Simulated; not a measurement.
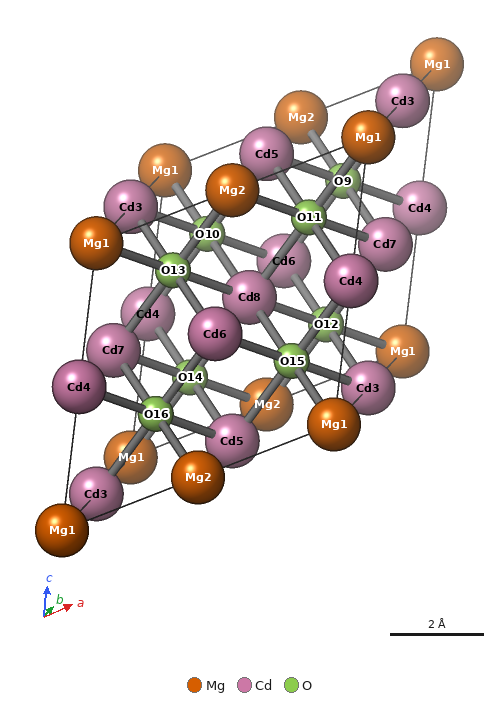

Fig. 1: The starting structure (ball-and-stick view of the cell of the calculation, seen slightly off an axis; atoms are numbered from 1 in the order of the input). Near neighbours in the crystal (not all of them lie inside the picture): Mg has 6 O at 2.29 Å; Cd has 6 O at 2.29 Å; O has 5 Cd at 2.29 Å and 1 Mg at 2.29 Å; O has 4 Cd at 2.29 Å and 2 Mg at 2.29 Å.

**Geometry relaxation, with input and output: MgCd₃O₄ (part 1 of 2)**

MgCd₃O₄ (16 atoms in the cell), computed with DFT PBEsol, scalar-relativistic, plane waves, PAW, no spin polarisation.

The structure was built on a prototype by a generator; it need not be a known phase. Figures and captions count atoms from 1; the log counts them from 0 in places.

Output:
```
Engine: dft, x86_64-unknown-linux-gnu
Pseudopotentials: kind: paw
Pseudopotential: Mg, paw, valence charge 10, recommended cutoff 420 eV (normal), Mg.paw
Pseudopotential: Cd, paw, valence charge 20, recommended cutoff 420 eV (normal), Cd.paw
Pseudopotential: O, paw, valence charge 6, recommended cutoff 420 eV (normal), O.paw
Functional definition: PBEsol
  exchange = pbesol_x
  correlation = pbesol_c
Crystal: 16 atoms, lattice volume = 191.955 Å³
Basis set: ecut = 420 eV, 3719 PW (Γ), exchange–correlation on 90×90×90 points (8 copies of the dense FFT grid, shifted against one another)
Bands: 113, of which v1, the nominal top of the filled ones, is band 94 counted from 1 (93 counted from 0)
Symmetry: 16 space group operations
Space group: Cmmm (ITA 65), of the structure as read, at distance tolerance 5.8e-5 Å
k-points: 18 of 64
Non-local potential: Mg, projectors of the file, l = 0: 3, l = 1: 2, l = 2: 1
Non-local potential: Cd, projectors of the file, l = 0: 3, l = 1: 2, l = 2: 2, l = 3: 1
Non-local potential: O, projectors of the file, l = 0: 2, l = 1: 2, l = 2: 1
PAW form: soft (Blöchl's): semilocal exchange-correlation on the pseudo side does not see the compensation charge
PAW frozen core: Mg, regenerated for the run's functional, and the local potential with it (the file was generated under x = pbe(κ = 0.804, μ = 0.2195149727645171), c = pbe(β = 0.06672455060314922))
PAW frozen core: Cd, regenerated for the run's functional, and the local potential with it (the file was generated under x = pbe(κ = 0.804, μ = 0.2195149727645171), c = pbe(β = 0.06672455060314922))
PAW frozen core: O, regenerated for the run's functional, and the local potential with it (the file was generated under x = pbe(κ = 0.804, μ = 0.2195149727645171), c = pbe(β = 0.06672455060314922))
PAW one-centre angular grid: Mg, 110 points (default); XC on 64 Gauss nodes
PAW one-centre angular grid: Cd, 590 points (default); XC on 64 Gauss nodes
PAW one-centre angular grid: O, 110 points (default); XC on 64 Gauss nodes
Initial density: superposition of atomic densities (neutral atoms: chi_scale 0, normalization atom), corrected by the library's trained network
Initial wavefunctions: pseudopotential atomic-orbital guess
Functional: x = pbesol(κ = 0.804, μ = 0.12345679012345678), c = pbesol(β = 0.046)
SCF iter   1: F=—  HF=-57417.360330 eV  |F-HF|=—  |Δ(HF+E_count)|=         —  Δρ=1.55e-2  dr2=3.87e-1  ethr=1.77e-3  ⟨swp⟩=5.0  Hψ=6601  notcnv=0  defer=60
preconditioner: auto → Resta (q_TF=auto, 2.719 Å⁻¹)  ε∞=5.7  [insulator: Δε(μ)=1.130 eV  Ē_g=13.722 eV  σ=0.100 eV  W_gap=0.81  n_scr=58 (ndim 8)  ℏωp=29.8 eV  f_vac=0.000  D(μ)=0.83/eV (n_scr^D=0)  ε∞_Penn≈5.7]
SCF iter   2: F=—  HF=-57417.273660 eV  |F-HF|=—  |Δ(HF+E_count)|=   8.67e-2  Δρ=6.25e-3  dr2=7.59e-2  ethr=2.06e-4  ⟨swp⟩=2.0  Hψ=2463  notcnv=0  defer=192
SCF iter   3: F=—  HF=-57417.255684 eV  |F-HF|=—  |Δ(HF+E_count)|=   1.80e-2  Δρ=1.09e-3  dr2=1.49e-3  ethr=4.03e-5  ⟨swp⟩=2.3  Hψ=2910  notcnv=0  defer=192
SCF iter   4: F=—  HF=-57417.255413 eV  |F-HF|=—  |Δ(HF+E_count)|=   2.71e-4  Δρ=3.01e-4  dr2=1.96e-4  ethr=7.90e-7  ⟨swp⟩=2.8  Hψ=2943  notcnv=0  defer=192
SCF iter   5: F=—  HF=-57417.255382 eV  |F-HF|=—  |Δ(HF+E_count)|=   3.11e-5  Δρ=6.57e-5  dr2=6.53e-6  ethr=1.04e-7  ⟨swp⟩=2.3  Hψ=2759  notcnv=0  defer=192
SCF iter   6: F=—  HF=-57417.255579 eV  |F-HF|=—  |Δ(HF+E_count)|=   1.97e-4  Δρ=2.17e-5  dr2=7.97e-7  ethr=3.48e-9  ⟨swp⟩=2.0  Hψ=3022  notcnv=0  defer=193
SCF iter   7: F=-57417.255579 eV  HF=-57417.255579 eV  |F-HF|=3.46e-8  |Δ(HF+E_count)|=   1.63e-7  Δρ=3.29e-6  dr2=4.39e-8  ethr=5.32e-11  ⟨swp⟩=9.3  Hψ=8975  notcnv=0
SCF 1 converged in 7 iterations: F = -57417.255579 eV  dr2 = 4.39e-8
  greatest PAW one-centre occupation: 1.000 electrons in one spin orbital (limit 2), on the Cd atom at site 5 (counted from 0), in its partial waves of l = 0
relax step   1: F+E_penalty+E_count = -57417.25557860 eV  Δ(F+E_penalty+E_count) = +0.000e0 eV  max|allowed force component| = 1.024e0 eV/Å  Δτ_max = 0.0000 Å  P = +3.535 GPa  Ω = 191.955 Å³  (7 SCF iters, dr2 threshold 1.00e-7 eV, accepted)
Crystal: 16 atoms, lattice volume = 196.514 Å³
Basis set: ecut = 420 eV, 3839 PW (Γ), exchange–correlation on 90×90×90 points (8 copies of the dense FFT grid, shifted against one another)
Initial density: handed on by an earlier stage of this run
Initial wavefunctions: those handed on with the density
iter 1 solved again at ethr=3.80e-5 eV; its pass at ethr=3.10e-3 eV (dr2=7.14e-2 eV) is discarded
SCF iter   1: F=—  HF=-57417.794117 eV  |F-HF|=—  |Δ(HF+E_count)|=         —  Δρ=8.53e-3  dr2=7.14e-2  ethr=3.80e-5  ⟨swp⟩=2.2  Hψ=9688  notcnv=0
preconditioner: auto → Resta (q_TF=auto, 2.708 Å⁻¹)  ε∞=5.7  [insulator: Δε(μ)=1.077 eV  Ē_g=13.625 eV  σ=0.100 eV  W_gap=0.77  n_scr=58 (ndim 8)  ℏωp=29.5 eV  f_vac=0.000  D(μ)=0.81/eV (n_scr^D=0)  ε∞_Penn≈5.7]
SCF iter   2: F=—  HF=-57417.775232 eV  |F-HF|=—  |Δ(HF+E_count)|=   1.89e-2  Δρ=3.85e-3  dr2=1.45e-2  ethr=3.80e-5  ⟨swp⟩=2.0  Hψ=2347  notcnv=0
SCF iter   3: F=—  HF=-57417.771954 eV  |F-HF|=—  |Δ(HF+E_count)|=   3.28e-3  Δρ=5.50e-4  dr2=4.22e-4  ethr=7.70e-6  ⟨swp⟩=2.0  Hψ=3137  notcnv=0
SCF iter   4: F=—  HF=-57417.772171 eV  |F-HF|=—  |Δ(HF+E_count)|=   2.18e-4  Δρ=1.73e-4  dr2=6.25e-5  ethr=2.25e-7  ⟨swp⟩=2.4  Hψ=3074  notcnv=0
SCF iter   5: F=—  HF=-57417.772160 eV  |F-HF|=—  |Δ(HF+E_count)|=   1.13e-5  Δρ=4.70e-5  dr2=4.65e-6  ethr=3.32e-8  ⟨swp⟩=2.0  Hψ=3523  notcnv=0
SCF iter   6: F=-57417.772159 eV  HF=-57417.772159 eV  |F-HF|=1.48e-7  |Δ(HF+E_count)|=   7.11e-7  Δρ=9.78e-6  dr2=2.91e-7  ethr=8.51e-10  ⟨swp⟩=6.4  Hψ=8123  notcnv=0
SCF 2 converged in 6 iterations: F = -57417.772159 eV  dr2 = 2.91e-7
relax step   2: F+E_penalty+E_count = -57417.77215909 eV  Δ(F+E_penalty+E_count) = -5.166e-1 eV  max|allowed force component| = 2.439e-1 eV/Å  Δτ_max = 0.1007 Å  P = -1.762 GPa  Ω = 196.514 Å³  energy of the carried Pulay correction = -1.613e-2 eV  (6 SCF iters, dr2 threshold 1.60e-6 eV, accepted)
Crystal: 16 atoms, lattice volume = 193.659 Å³
Basis set: ecut = 420 eV, 3787 PW (Γ), exchange–correlation on 90×90×90 points (8 copies of the dense FFT grid, shifted against one another)
iter 1 solved again at ethr=4.01e-6 eV; its pass at ethr=3.10e-3 eV (dr2=7.54e-3 eV) is discarded
SCF iter   1: F=—  HF=-57417.829874 eV  |F-HF|=—  |Δ(HF+E_count)|=         —  Δρ=3.06e-3  dr2=7.56e-3  ethr=4.01e-6  ⟨swp⟩=2.3  Hψ=8288  notcnv=0
preconditioner: auto → Resta (q_TF=auto, 2.715 Å⁻¹)  ε∞=5.7  [insulator: Δε(μ)=1.096 eV  Ē_g=13.765 eV  σ=0.100 eV  W_gap=0.75  n_scr=58 (ndim 8)  ℏωp=29.7 eV  f_vac=0.000  D(μ)=0.80/eV (n_scr^D=0)  ε∞_Penn≈5.7]
SCF iter   2: F=—  HF=-57417.828264 eV  |F-HF|=—  |Δ(HF+E_count)|=   1.61e-3  Δρ=1.53e-3  dr2=2.05e-3  ethr=4.01e-6  ⟨swp⟩=1.4  Hψ=2044  notcnv=0
SCF iter   3: F=—  HF=-57417.827956 eV  |F-HF|=—  |Δ(HF+E_count)|=   3.08e-4  Δρ=2.17e-4  dr2=1.11e-4  ethr=1.09e-6  ⟨swp⟩=2.0  Hψ=3145  notcnv=0
SCF iter   4: F=—  HF=-57417.828110 eV  |F-HF|=—  |Δ(HF+E_count)|=   1.54e-4  Δρ=7.51e-5  dr2=1.19e-5  ethr=5.93e-8  ⟨swp⟩=2.1  Hψ=2821  notcnv=0
iter 5 did not close the SCF: its close was put off for the readings that it lacked (scf_convergence_deferred on its scf_iter line)
SCF iter   5: F=-57417.828107 eV  HF=-57417.828107 eV  |F-HF|=2.65e-7  |Δ(HF+E_count)|=   3.08e-6  Δρ=2.19e-5  dr2=7.53e-7  ethr=6.32e-9  ⟨swp⟩=2.0  Hψ=3471  notcnv=0
SCF iter   6: F=-57417.828107 eV  HF=-57417.828107 eV  |F-HF|=4.33e-8  |Δ(HF+E_count)|=   1.08e-7  Δρ=4.50e-6  dr2=6.00e-8  ethr=4.01e-10  ⟨swp⟩=2.6  Hψ=7776  notcnv=0
SCF 3 converged in 6 iterations: F = -57417.828107 eV  dr2 = 6.00e-8
relax step   3: F+E_penalty+E_count = -57417.82810703 eV  Δ(F+E_penalty+E_count) = -5.595e-2 eV  max|allowed force component| = 2.775e-2 eV/Å  Δτ_max = 0.0322 Å  P = +0.085 GPa  Ω = 193.659 Å³  energy of the carried Pulay correction = -6.072e-3 eV  (6 SCF iters, dr2 threshold 1.60e-6 eV, accepted)
Crystal: 16 atoms, lattice volume = 193.679 Å³
Basis set: ecut = 420 eV, 3779 PW (Γ), exchange–correlation on 90×90×90 points (8 copies of the dense FFT grid, shifted against one another)
iter 1 solved again at ethr=2.19e-7 eV; its pass at ethr=3.10e-3 eV (dr2=4.12e-4 eV) is discarded
SCF iter   1: F=—  HF=-57417.831535 eV  |F-HF|=—  |Δ(HF+E_count)|=         —  Δρ=7.33e-4  dr2=4.13e-4  ethr=2.19e-7  ⟨swp⟩=2.0  Hψ=8941  notcnv=0
preconditioner: auto → Resta (q_TF=auto, 2.715 Å⁻¹)  ε∞=5.7  [insulator: Δε(μ)=1.103 eV  Ē_g=13.761 eV  σ=0.100 eV  W_gap=0.76  n_scr=58 (ndim 8)  ℏωp=29.7 eV  f_vac=0.000  D(μ)=0.81/eV (n_scr^D=0)  ε∞_Penn≈5.7]
SCF iter   2: F=—  HF=-57417.831509 eV  |F-HF|=—  |Δ(HF+E_count)|=   2.59e-5  Δρ=3.99e-4  dr2=1.48e-4  ethr=2.19e-7  ⟨swp⟩=1.0  Hψ=2034  notcnv=0
SCF iter   3: F=—  HF=-57417.831509 eV  |F-HF|=—  |Δ(HF+E_count)|=   6.23e-7  Δρ=5.20e-5  dr2=5.66e-6  ethr=7.86e-8  ⟨swp⟩=2.4  Hψ=3139  notcnv=0
iter 4 did not close the SCF: its close was put off for the readings that it lacked (scf_convergence_deferred on its scf_iter line)
SCF iter   4: F=-57417.831509 eV  HF=-57417.831509 eV  |F-HF|=1.54e-7  |Δ(HF+E_count)|=   1.42e-7  Δρ=1.30e-5  dr2=3.05e-7  ethr=3.01e-9  ⟨swp⟩=2.2  Hψ=2985  notcnv=0
iter 5 did not close the SCF: its close was put off for the readings that it lacked (scf_convergence_deferred on its scf_iter line)
SCF iter   5: F=-57417.831509 eV  HF=-57417.831509 eV  |F-HF|=1.60e-8  |Δ(HF+E_count)|=   6.25e-8  Δρ=4.25e-6  dr2=2.87e-8  ethr=1.62e-10  ⟨swp⟩=2.0  Hψ=3663  notcnv=0
SCF iter   6: F=-57417.831509 eV  HF=-57417.831509 eV  |F-HF|=1.20e-9  |Δ(HF+E_count)|=   6.16e-9  Δρ=1.01e-6  dr2=2.77e-9  ethr=1.53e-11  ⟨swp⟩=1.2  Hψ=5916  notcnv=0
the search or the solves at the SCF's close seem to have found levels that the self-consistency loop had missed (the run counts 1). By its estimate they hold under 1e-12 electrons; where the run keeps them, the occupations were computed again with them
SCF 4 converged in 6 iterations: F = -57417.831509 eV  dr2 = 2.77e-9
relax step   4: F+E_penalty+E_count = -57417.83150893 eV  Δ(F+E_penalty+E_count) = -3.402e-3 eV  max|allowed force component| = 2.553e-2 eV/Å  Δτ_max = 0.0032 Å  P = +0.105 GPa  Ω = 193.679 Å³  energy of the carried Pulay correction = -6.144e-3 eV  (6 SCF iters, dr2 threshold 1.14e-6 eV, accepted)
Initial wavefunctions: pseudopotential atomic-orbital guess (no wavefunctions were taken with the density)
iter 1 solved again at ethr=2.61e-8 eV; its pass at ethr=3.10e-3 eV (dr2=4.91e-5 eV) is discarded
SCF iter   1: F=—  HF=-57417.838414 eV  |F-HF|=—  |Δ(HF+E_count)|=         —  Δρ=1.20e-4  dr2=2.58e-6  ethr=2.61e-8  ⟨swp⟩=3.8  Hψ=12295  notcnv=0
preconditioner: auto → Resta (q_TF=auto, 2.715 Å⁻¹)  ε∞=5.7  [insulator: Δε(μ)=1.102 eV  Ē_g=13.761 eV  σ=0.100 eV  W_gap=0.76  n_scr=58 (ndim 8)  ℏωp=29.7 eV  f_vac=0.000  D(μ)=0.81/eV (n_scr^D=0)  ε∞_Penn≈5.7]
SCF iter   2: F=—  HF=-57417.838604 eV  |F-HF|=—  |Δ(HF+E_count)|=   1.90e-4  Δρ=5.91e-5  dr2=4.95e-7  ethr=1.37e-9  ⟨swp⟩=2.0  Hψ=3113  notcnv=0
SCF iter   3: F=—  HF=-57417.838614 eV  |F-HF|=—  |Δ(HF+E_count)|=   9.66e-6  Δρ=8.38e-6  dr2=2.13e-8  ethr=2.63e-10  ⟨swp⟩=2.0  Hψ=3151  notcnv=0
iter 4 did not close the SCF: its close was put off for the readings that it lacked (scf_convergence_deferred on its scf_iter line)
SCF iter   4: F=-57417.838614 eV  HF=-57417.838614 eV  |F-HF|=4.44e-10  |Δ(HF+E_count)|=   1.48e-7  Δρ=6.83e-7  dr2=5.90e-10  ethr=1.13e-11  ⟨swp⟩=2.9  Hψ=3885  notcnv=0
iter 5 did not close the SCF: its close was put off for the readings that it lacked (scf_convergence_deferred on its scf_iter line)
SCF iter   5: F=-57417.838614 eV  HF=-57417.838614 eV  |F-HF|=9.46e-11  |Δ(HF+E_count)|=  2.11e-10  Δρ=2.06e-7  dr2=5.23e-11  ethr=1.00e-12  ⟨swp⟩=2.0  Hψ=2514  notcnv=0
SCF iter   6: F=-57417.838614 eV  HF=-57417.838614 eV  |F-HF|=7.28e-12  |Δ(HF+E_count)|=  9.46e-11  Δρ=3.15e-8  dr2=3.90e-12  ethr=1.00e-12  ⟨swp⟩=2.1  Hψ=4456  notcnv=0
SCF 5 converged in 6 iterations: F = -57417.838614 eV  dr2 = 3.90e-12
relax step   5: F+E_penalty+E_count = -57417.83861376 eV  Δ(F+E_penalty+E_count) = -7.105e-3 eV  max|allowed force component| = 2.557e-2 eV/Å  Δτ_max = 0.0000 Å  P = +0.154 GPa  Ω = 193.679 Å³  stress off target by 2.87e-1 GPa  SCF on the basis re-selected at this cell (its energy is not comparable with the rows above)  (6 SCF iters)
```

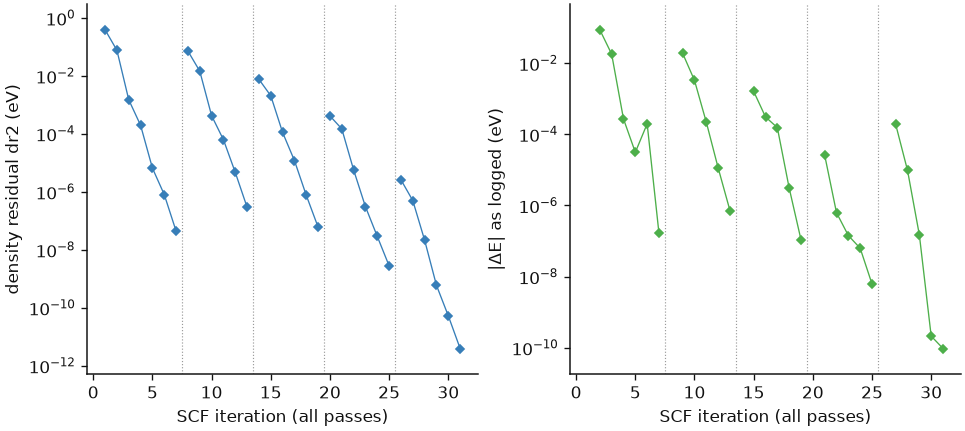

Fig. 2: Convergence of the self-consistent field: density residual dr2 and size of the energy change against the SCF iteration. The dotted lines part the SCF passes of the relaxation: geometry steps, rejected trials and re-solves on a re-selected basis. The 5 passes take 6 to 7 iterations each, 31 in all.

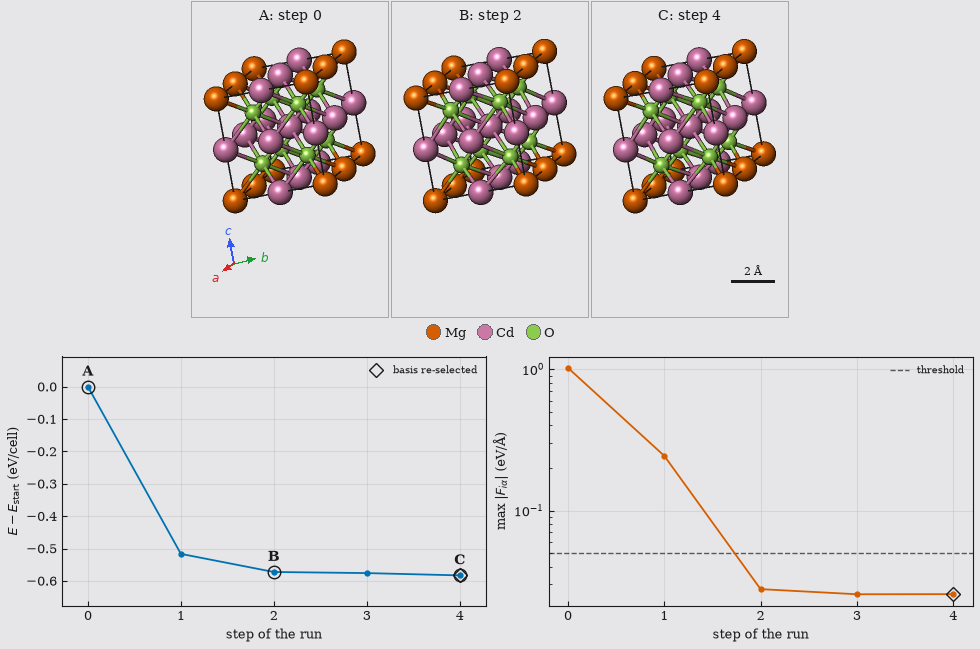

Fig. 3: Frames of the relaxation (ball-and-stick view of the cell of the calculation, seen slightly off an axis) above the curves, on which the letters mark them (the first geometry is step 0 here and step 1 in the log).

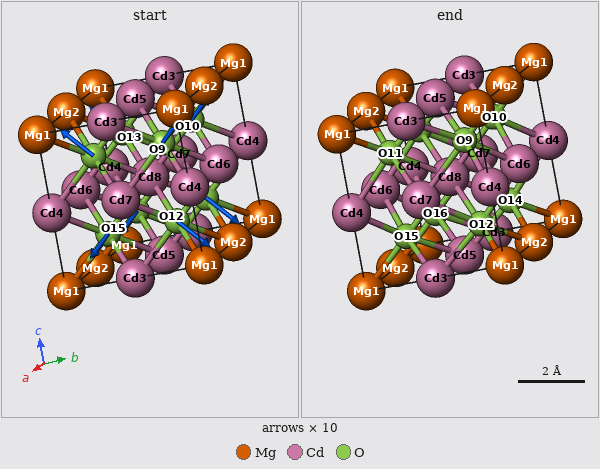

Fig. 4: Before (left) and after (right) the relaxation, at one scale (ball-and-stick view of the cell of the calculation, seen slightly off an axis). The blue arrows give the displacements (without the part carried along by the change of the cell), magnified 10 times. The largest moves relative to the cell, 0.13 Å, are those of O11, O12, O13 and O14. Cd and Mg stay in place. The volume changes by +0.9 %, with a 6.475 → 6.483 Å (+0.1 %), b = c 6.475 → 6.494 Å (+0.3 %), α 60.0° → 60.2°. Among the contacts that change: Cd7–O11 2.289 → 2.391 Å, Mg1–O10 2.289 → 2.197 Å, Mg1–O11 2.289 → 2.206 Å, Cd3–O10 2.289 → 2.299 Å. Among the angles that change: Cd3–O12–Cd6 180.0° → 173.5°, Cd3–O10–Cd6 180.0° → 175.1°, Cd7–O12–Cd8 90.0° → 85.4°. The space group stays Cmmm (No. 65). Over 3 geometry steps the energy falls by 0.576 eV per cell of the calculation. The largest force component goes from 1 to 0.026 eV/Å. Pressure: 3.53 GPa at the start and 0.15 GPa at the end. A last SCF at the same geometry on a re-selected plane-wave basis shifts the energy by −7.1 meV per cell of the calculation. (Atoms are counted from 1 in the order of the input.)

```
basis re-selected at this cell: Δ(F+E_penalty+E_count) = -7.105e-3 eV, ΔP = +0.049 GPa vs the last step (what re-selecting the basis moved, of the pressure what is left beyond the Pulay correction that the steps carried, after the strain that the cell walked since its last selection, with what the two solves' SCF thresholds leave and, on support functions, any second-order correction that the steps lacked; it is no measure of the basis error at this ecutwfc). This SCF's stress stands 2.87e-1 GPa from its target on what of the cell is left free (relax.cell.stress_tol is 5.00e-1 GPa) and its largest allowed force component is 2.56e-2 eV/Å (relax.f_tol is 5.00e-2 eV/Å): within both
SCF converged after 6 iterations
Free energy (F): -57417.838614 eV
Harris-Foulkes:  -57417.838614 eV  (|F-HF|=7.28e-12)
Internal energy: -57417.834559 eV  (E = F + TS)
E sigma→0 (E₀):  -57417.836587 eV
Entropy (-TS):   -0.004054 eV (-0.253 meV/atom)
Fermi energy:    12.177072 eV
--- Per-component energies (eV) ---
  E_band       = -2734.566831
  E_kinetic    = 4582.130786
  E_local      = -21858.989527  (includes V_loc(G=0)·N_el)
  E_nonlocal   = 811.337485
  E_hartree    = 9737.749772
  E_xc         = -1694.384187
  E_vxc        = -2150.859342  (∫ρ·V_xc dr)
  E_paw        = -25874.326675  (= ΣΔE_a)
  E_vpaw       = -3593.704829  (= ΣTr[D̂ρ^β])
  E_aug_tail   = 0.019058  (compensation charges beyond the density's cutoff)
  E_ewald      = -23123.823057
  E_core_change = 2.451786  (= ΣΔE_core)
  E_smearing   = -0.004054  (= −TS)
  E_closure    = -0.000000  (closes the sum)
  Σ components = -57417.838614   (vs F -57417.838614, Δ=0.00e0)
--- Forces (eV/Å), atoms counted from 1 ---
  atom   1  Mg     0.00000000    -0.00000000     0.00000000
  atom   2  Mg     0.00000000     0.00000000     0.00000000
  atom   3  Cd    -0.00000000     0.00000000    -0.00000000
  atom   4  Cd    -0.00000000    -0.00000000     0.00000000
  atom   5  Cd     0.00000000     0.00000000    -0.00000000
  atom   6  Cd    -0.00000000    -0.00000000    -0.00000000
  atom   7  Cd     0.00000000     0.00000000     0.00000000
  atom   8  Cd    -0.00000000     0.00000000     0.00000000
  atom   9  O     -0.00000000     0.00000000     0.02557258
  atom  10  O     -0.00000000     0.00000000     0.02557258
  atom  11  O     -0.01971713    -0.01971713     0.00000000
  atom  12  O      0.01971713     0.01971713     0.00000000
  atom  13  O     -0.01971713    -0.01971713     0.00000000
  atom  14  O      0.01971713     0.01971713     0.00000000
  atom  15  O      0.00000000    -0.00000000    -0.02557258
  atom  16  O      0.00000000    -0.00000000    -0.02557258
  max |Σ_I F_I| component: 9.11e-18 eV/Å
--- Stress (GPa, compression-positive) ---
        0.148642       0.138048       0.000000
        0.138048       0.148642      -0.000000
        0.000000      -0.000000       0.163964
  P = ⅓ Tr σ = 0.1537 GPa (1.537 kbar)
```

Time and hardware: the PBEsol cell relaxation behind this (16 atoms in its input) needed 18 s on 4 threads of Intel Xeon 6975P-C (Granite Rapids), with a peak memory of 0.96 GiB. Launch command: `dft run input.yaml --threads 4 --pin off --max-ram 10240MiB --backend cpu --events-out ev --progress --plain --runs-dir out`. The host was shared with other jobs. The program was a development build.
